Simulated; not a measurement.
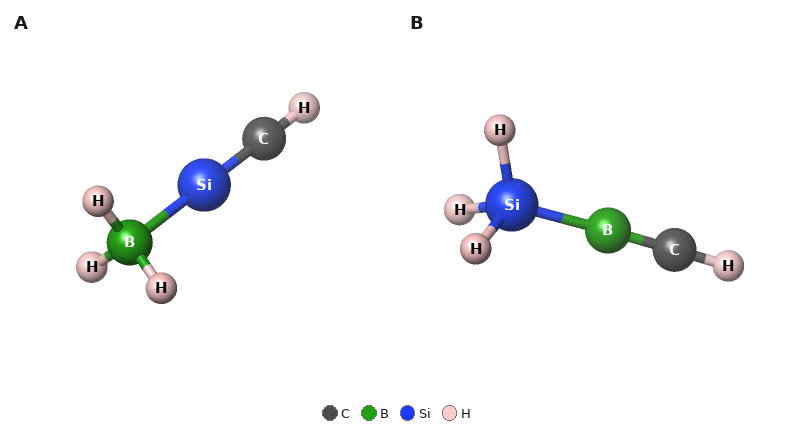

2 stationary structures of one formula. State: charge −1, singlet. Geometries: PBE-D4/def2-SVPD. Electronic energies: PBE-D4/def2-SVPD, without zero-point energy. No frequency run is at hand to confirm each as a minimum. Each is one conformer, not always the lowest.

Which structure is the most stable?

B is lowest; A lies 29.5 kJ/mol above it (C3v).

Of two timed runs behind this (inputs of 7 atoms), the shorter needed 8 s of wall time and the longer 26 s, on 2 threads of Arm Neoverse V2. The hosts were shared, so the times are rough. The program was a development build.
